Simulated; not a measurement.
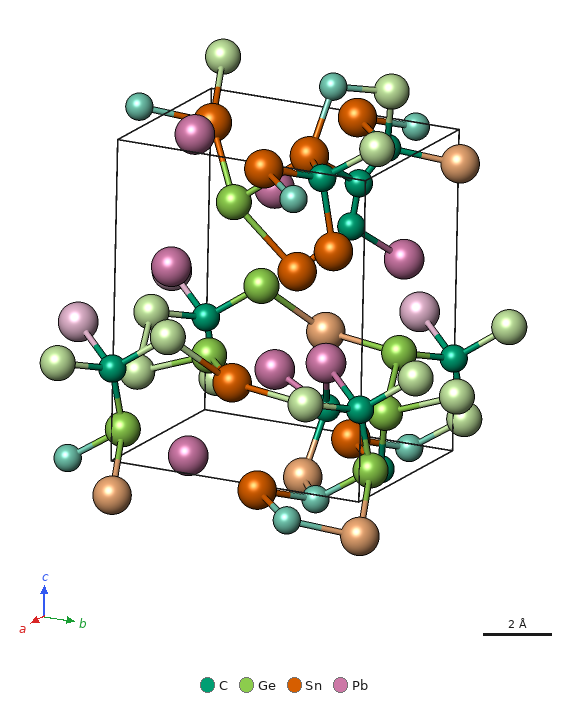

Figure 1. The structure (ball-and-stick view of the cell of the calculation, seen slightly off an axis; neighbours outside the cell are drawn fainter). An atom can appear more than once, as a periodic image.

## Density-of-states calculation of SnGePbC (part 1 of 2)

System: SnGePbC (24 atoms in the cell).
Method: DFT PBEsol, scalar-relativistic, plane waves, PAW, no spin polarisation.

The structure was built on a prototype by a generator; it need not be a known phase. It belongs to a series of runs on one base structure; here: elements placed on the diamond lattice at random, relaxed in part. Figures and captions count atoms from 1; the log counts them from 0 in places.

**Input**
```yaml
crystal:
  lattice:
    - [-5.976296, -5.479995, 0.844347]
    - [-0.070493, 4.706141, 5.723436]
    - [-4.949205, 5.297251, -6.244053]
  atoms:
    - { symbol: C, position: [0.3103789758, 0.8275808908, 0.9703876755] }
    - { symbol: C, position: [0.3646096798, 0.7102068506, 0.7196269138] }
    - { symbol: C, position: [0.5318934678, 0.6881388824, 0.1783391856] }
    - { symbol: C, position: [0.3938553485, 0.7478198791, 0.8630810906] }
    - { symbol: C, position: [0.8661036532, 0.7756397792, 0.9587925484] }
    - { symbol: C, position: [0.0177318603, 0.0038399164, 0.2906084945] }
    - { symbol: Ge, position: [0.9490241185, 0.0255861311, 0.0937342963] }
    - { symbol: Ge, position: [0.4747488375, 0.2767646545, 0.7569415508] }
    - { symbol: Ge, position: [0.5833605716, 0.2304352474, 0.2913349287] }
    - { symbol: Ge, position: [0.0858342801, 0.2499368742, 0.4305952383] }
    - { symbol: Ge, position: [0.1588974893, 0.8365920527, 0.3085843887] }
    - { symbol: Ge, position: [0.4247318714, 0.8835812687, 0.1707720383] }
    - { symbol: Sn, position: [0.5842311398, 0.6175422456, 0.9622297141] }
    - { symbol: Sn, position: [0.0306445945, 0.6015732737, 0.9909859799] }
    - { symbol: Sn, position: [0.8460979103, 0.8196033124, 0.7319629523] }
    - { symbol: Sn, position: [0.2541979769, 0.1016127056, 0.9466661984] }
    - { symbol: Sn, position: [0.4802158739, 0.5390856146, 0.5752130143] }
    - { symbol: Sn, position: [0.9318793957, 0.4550888908, 0.2905459847] }
    - { symbol: Pb, position: [0.0421291604, 0.2787738871, 0.7309075349] }
    - { symbol: Pb, position: [0.7148355526, 0.2038337811, 0.9965355206] }
    - { symbol: Pb, position: [0.658034414, 0.0986985989, 0.5623726477] }
    - { symbol: Pb, position: [0.334077532, 0.4030817001, 0.2299140117] }
    - { symbol: Pb, position: [0.751945492, 0.7639621573, 0.3626980665] }
    - { symbol: Pb, position: [0.2058123097, 0.8660520512, 0.6119684473] }
basis:
  ecutwfc: 420
kpoints:
  mp_grid: { grid: [5, 5, 4] }
hamiltonian:
  xc: pbesol
scf:
  occupations: { method: gaussian, width: 0.1 }
  n_extra_bands: 12
output:
  forces: true
  stress: true
  eigenvalues: true
  populations: true
  dos:
    method: { smearing: { sigma: 0.1, scheme: gaussian } }
    projected: true
    de: 0.02
  write_density: true
  write_potential: true
  elf: true
  volumetric_format: npy
```

Launched with:
```bash
dft run input.yaml --threads 4 --pin off --max-ram 9216MiB --backend cpu --events-out ev --progress --plain --runs-dir out
```

**Output**
```
scf.n_extra_bands = 12 over 138 filled bands (N_el = 276.0): the run solves 150 bands
Engine: dft, aarch64-unknown-linux-gnu
Pseudopotentials: kind: paw
Pseudopotential: C, paw, valence charge 4, recommended cutoff 420 eV (normal), C.paw
Pseudopotential: Ge, paw, valence charge 14, recommended cutoff 420 eV (normal), Ge.paw
Pseudopotential: Sn, paw, valence charge 14, recommended cutoff 420 eV (normal), Sn.paw
Pseudopotential: Pb, paw, valence charge 14, recommended cutoff 420 eV (normal), Pb.paw
Functional definition: PBEsol
  exchange = pbesol_x
  correlation = pbesol_c
Crystal: 24 atoms, lattice volume = 533.800 Å³
Basis set: ecut = 420 eV, 10435 PW (Γ), exchange–correlation on 120×100×128 points (8 copies of the dense FFT grid, shifted against one another)
Bands: 150, of which v1, the nominal top of the filled ones, is band 138 counted from 1 (137 counted from 0)
Symmetry: 1 space group operations
Space group: P1 (ITA 1), of the structure as read, at distance tolerance 8.1e-5 Å
k-points: 51 of 100 (time reversal used)
Non-local potential: C, projectors of the file, l = 0: 2, l = 1: 2, l = 2: 1
Non-local potential: Ge, projectors of the file, l = 0: 2, l = 1: 2, l = 2: 3, l = 3: 1
Non-local potential: Sn, projectors of the file, l = 0: 2, l = 1: 2, l = 2: 2, l = 3: 2
Non-local potential: Pb, projectors of the file, l = 0: 2, l = 1: 2, l = 2: 2, l = 3: 2
PAW form: soft (Blöchl's): semilocal exchange-correlation on the pseudo side does not see the compensation charge
PAW frozen core: C, regenerated for the run's functional, and the local potential with it (the file was generated under x = pbe(κ = 0.804, μ = 0.2195149727645171), c = pbe(β = 0.06672455060314922))
PAW frozen core: Ge, regenerated for the run's functional, and the local potential with it (the file was generated under x = pbe(κ = 0.804, μ = 0.2195149727645171), c = pbe(β = 0.06672455060314922))
PAW frozen core: Sn, regenerated for the run's functional, and the local potential with it (the file was generated under x = pbe(κ = 0.804, μ = 0.2195149727645171), c = pbe(β = 0.06672455060314922))
PAW frozen core: Pb, regenerated for the run's functional, and the local potential with it (the file was generated under x = pbe(κ = 0.804, μ = 0.2195149727645171), c = pbe(β = 0.06672455060314922))
PAW one-centre angular grid: C, 110 points (default); XC on 64 Gauss nodes
PAW one-centre angular grid: Ge, 590 points (default); XC on 64 Gauss nodes
PAW one-centre angular grid: Sn, 590 points (default); XC on 64 Gauss nodes
PAW one-centre angular grid: Pb, 590 points (default); XC on 64 Gauss nodes
Initial density: superposition of atomic densities (neutral atoms: chi_scale 0, normalization atom), corrected by the library's trained network
Initial wavefunctions: pseudopotential atomic-orbital guess
Functional: x = pbesol(κ = 0.804, μ = 0.12345679012345678), c = pbesol(β = 0.046)
SCF iter   1: F=—  HF=-133215.575905 eV  |F-HF|=—  |Δ(HF+E_count)|=         —  Δρ=6.18e-3  dr2=4.17e-1  ethr=1.77e-3  ⟨swp⟩=6.1  Hψ=31862  notcnv=0
preconditioner: auto → LDOS  [metal: Δε(μ)=0.003 eV  Ē_g=16.845 eV  σ=0.100 eV  W_gap=0.01  n_scr=126 (ndim 8)  ℏωp=26.7 eV  f_vac=0.011  D(μ)=7.80/eV (n_scr^D=34)  β→1.0]
SCF iter   2: F=—  HF=-133215.502343 eV  |F-HF|=—  |Δ(HF+E_count)|=   7.36e-2  Δρ=2.94e-3  dr2=6.32e-2  ethr=1.51e-4  ⟨swp⟩=2.0  Hψ=12246  notcnv=0  defer=198
SCF iter   3: F=—  HF=-133215.487587 eV  |F-HF|=—  |Δ(HF+E_count)|=   1.48e-2  Δρ=5.80e-4  dr2=2.72e-3  ethr=2.29e-5  ⟨swp⟩=2.0  Hψ=14456  notcnv=0  defer=198
SCF iter   4: F=—  HF=-133215.486693 eV  |F-HF|=—  |Δ(HF+E_count)|=   8.94e-4  Δρ=1.41e-4  dr2=1.39e-4  ethr=9.84e-7  ⟨swp⟩=2.0  Hψ=14507  notcnv=0  defer=198
SCF iter   5: F=—  HF=-133215.486664 eV  |F-HF|=—  |Δ(HF+E_count)|=   2.94e-5  Δρ=3.75e-5  dr2=9.49e-6  ethr=5.03e-8  ⟨swp⟩=2.0  Hψ=14505  notcnv=0  defer=198
SCF iter   6: F=—  HF=-133215.486965 eV  |F-HF|=—  |Δ(HF+E_count)|=   3.01e-4  Δρ=1.11e-5  dr2=8.22e-7  ethr=3.44e-9  ⟨swp⟩=2.0  Hψ=14540  notcnv=0  defer=195
SCF iter   7: F=-133215.486965 eV  HF=-133215.486965 eV  |F-HF|=1.63e-8  |Δ(HF+E_count)|=   1.48e-8  Δρ=3.24e-6  dr2=6.68e-8  ethr=3.62e-11  ⟨swp⟩=16.2  Hψ=73437  notcnv=0
SCF 1 converged in 7 iterations: F = -133215.486965 eV  dr2 = 6.68e-8
  greatest PAW one-centre occupation: 0.998 electrons in one spin orbital (limit 2), on the Ge atom at site 11 (counted from 0), in its partial waves of l = 2
```

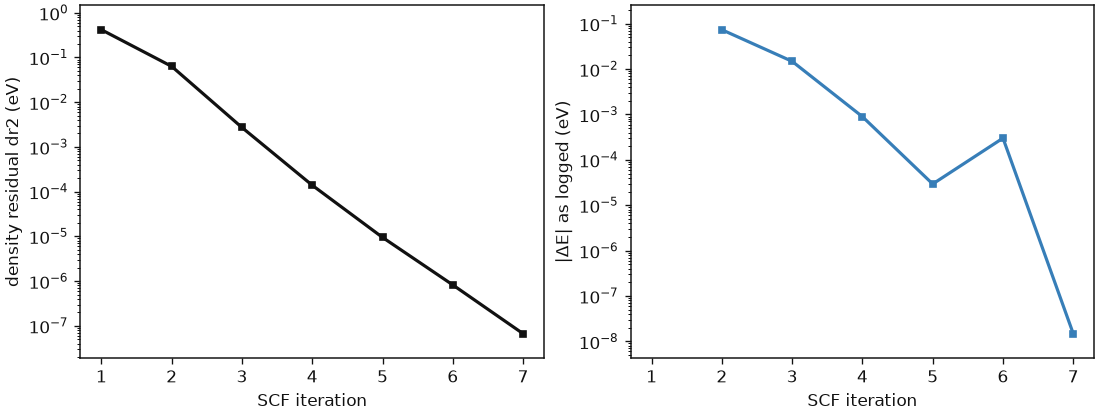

Figure 2. Convergence of the self-consistent field: density residual dr2 and size of the energy change against the SCF iteration. The residual falls at every step.

```
SCF converged after 7 iterations
Free energy (F): -133215.486965 eV
Harris-Foulkes:  -133215.486965 eV  (|F-HF|=1.63e-8)
Internal energy: -133215.447902 eV  (E = F + TS)
E sigma→0 (E₀):  -133215.467434 eV
Entropy (-TS):   -0.039062 eV (-1.628 meV/atom)
Fermi energy:    9.643663 eV
--- Per-component energies (eV) ---
  E_band       = -1636.178859
  E_kinetic    = 4048.986714
  E_local      = -27994.811096  (includes V_loc(G=0)·N_el)
  E_nonlocal   = 4607.160706
  E_hartree    = 12936.826799
  E_xc         = -4319.224783
  E_vxc        = -2114.364861  (∫ρ·V_xc dr)
  E_paw        = -98369.630518  (= ΣΔE_a)
  E_vpaw       = -6056.823591  (= ΣTr[D̂ρ^β])
  E_aug_tail   = 0.002090  (compensation charges beyond the density's cutoff)
  E_ewald      = -24132.473773
  E_core_change = 7.715959  (= ΣΔE_core)
  E_smearing   = -0.039062  (= −TS)
  E_closure    = 0.000000  (closes the sum)
  Σ components = -133215.486965   (vs F -133215.486965, Δ=0.00e0)
--- Forces (eV/Å), atoms counted from 1 ---
  atom   1  C     -0.00088598     0.13956402     0.04795696
  atom   2  C     -0.22353466    -0.13829310    -0.11504746
  atom   3  C      0.10477804     0.05040309     0.11103742
  atom   4  C      0.22860425     0.01293138     0.02007738
  atom   5  C      0.07974176    -0.01212521     0.00327945
  atom   6  C      0.02119886    -0.09982191    -0.00512164
  atom   7  Ge    -0.00121261     0.00943419    -0.09570244
  atom   8  Ge     0.01190594    -0.03178908    -0.01652241
  atom   9  Ge     0.03987478    -0.00829304    -0.18848960
  atom  10  Ge     0.07518009    -0.17668412    -0.01858137
  atom  11  Ge    -0.06744997     0.11206142     0.08316141
  atom  12  Ge    -0.06954174    -0.05587304    -0.05932319
  atom  13  Sn    -0.07379235     0.01194518    -0.06006273
  atom  14  Sn     0.00591671    -0.08242595     0.04027868
  atom  15  Sn    -0.23189344    -0.13448210     0.05482593
  atom  16  Sn     0.14746178    -0.08870469    -0.04054335
  atom  17  Sn     0.08683002     0.19893417    -0.05211929
  atom  18  Sn     0.07517983     0.05680223     0.07823959
  atom  19  Pb    -0.16292329     0.07188535    -0.04573725
  atom  20  Pb     0.00274021    -0.04768092    -0.00468945
  atom  21  Pb     0.09524436     0.10553515     0.06180011
  atom  22  Pb    -0.11473631     0.04766393     0.01981200
  atom  23  Pb    -0.16350075    -0.02057070     0.05026933
  atom  24  Pb     0.13483428     0.07958481     0.13117837
  max |Σ_I F_I| component: 2.35e-5 eV/Å
--- Stress (GPa, compression-positive) ---
        0.073072       0.239051      -0.380005
        0.239051       0.049117      -0.237269
       -0.380005      -0.237270       0.540728
  P = ⅓ Tr σ = 0.2210 GPa (2.210 kbar)
--- Band table (eV; the first three rows and the last of 51) ---
  k-point 0: bands = ["-15.0929", "-15.0558", "-15.0248", "-15.0201", "-15.0102", "-15.0063", "-14.9992", "-14.9798", "-14.9617", "-14.9495", "-14.9383", "-14.9352", "-14.9325", "-14.9104", "-14.9095", "-14.9036", "-14.9011", "-14.8901", "-14.8889", "-14.8864", "-14.8737", "-14.8422", "-14.8311", "-14.8069", "-14.7959", "-14.7849", "-14.7697", "-14.7628", "-14.7464", "-14.7304", "-11.8729", "-11.8490", "-11.8342", "-11.8196", "-11.8153", "-11.8105", "-11.7969", "-11.7802", "-11.7768", "-11.7650", "-11.7633", "-11.7535", "-11.7348", "-11.7103", "-11.7050", "-11.6983", "-11.6858", "-11.6824", "-11.6703", "-11.6443", "-11.6350", "-11.6275", "-11.6161", "-11.6038", "-11.5892", "-11.5744", "-11.5666", "-11.5450", "-11.5387", "-11.5182", "-7.3727", "-7.2980", "-7.2795", "-7.2686", "-7.2616", "-7.2521", "-7.2401", "-7.2287", "-7.2238", "-7.2185", "-7.2122", "-7.2015", "-7.1919", "-7.1877", "-7.1821", "-7.1688", "-7.1578", "-7.1536", "-7.1427", "-7.1321", "-7.1275", "-7.1088", "-7.1049", "-7.0749", "-7.0701", "-7.0597", "-7.0178", "-7.0027", "-6.9763", "-6.9427", "-5.7383", "-3.5999", "-2.8645", "-2.2211", "-2.0644", "-0.8787", "-0.1357", "0.0082", "0.3764", "0.4863", "0.7430", "0.8402", "0.9648", "1.3512", "1.7090", "1.9296", "2.1544", "2.4161", "2.6325", "3.2567", "3.3206", "3.9860", "4.4636", "4.9002", "5.0361", "5.2886", "5.8125", "6.0610", "6.1913", "6.2568", "6.4303", "6.5640", "6.7138", "7.1214", "7.1724", "7.4395", "7.5889", "7.8173", "7.9268", "8.0457", "8.1686", "8.3110", "8.6073", "8.7074", "8.9613", "9.0757", "9.0983", "9.2759", "9.5828", "9.8860", "10.1606", "10.3393", "10.3678", "10.8610", "10.9624", "11.0795", "11.2934", "11.6349", "11.8307", "11.9572"]
```

The PBEsol single point behind this (24 atoms in its input) took 5 min (wall time) on 4 threads of Arm Neoverse V1, with a peak memory of 3.6 GiB. The host was shared with other jobs. The program was a development build.
